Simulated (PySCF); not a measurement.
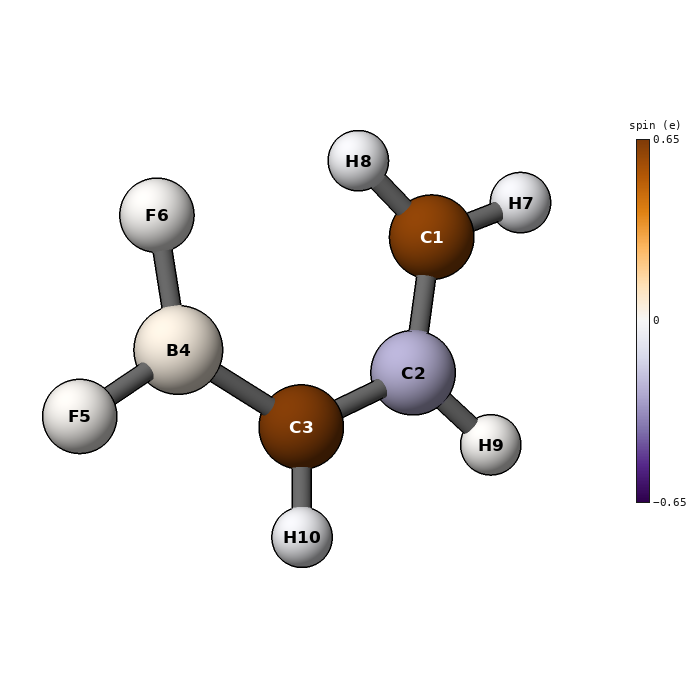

Atoms are coloured by their Mulliken spin populations. State: neutral, doublet. Computed geometry: GFN2-xTB optimisation. No frequency run is at hand to confirm it as a minimum. Method: UKS B3LYP, pcH-1 on B C F H, non-relativistic (PySCF 2.14.0).

Give the Mulliken spin populations atom by atom.

```csv
atom,value (e)
C1,0.61
C2,−0.24
C3,0.64
B4,0.05
F5,0.01
F6,0.01
H7,−0.03
H8,−0.02
H9,0.01
H10,−0.03
```

Mulliken values depend strongly on the basis set. The geometry is semi-empirical. Around B such bond lengths and angles can be off by a tenth of an ångström or more and by several degrees, and values that hang on the shape move with them.

Run time: the PySCF run behind this (10 atoms in its input) took 23 s on one thread of Arm Neoverse V2, with a peak memory of 0.64 GiB. The host was shared with other jobs, which can slow a run.
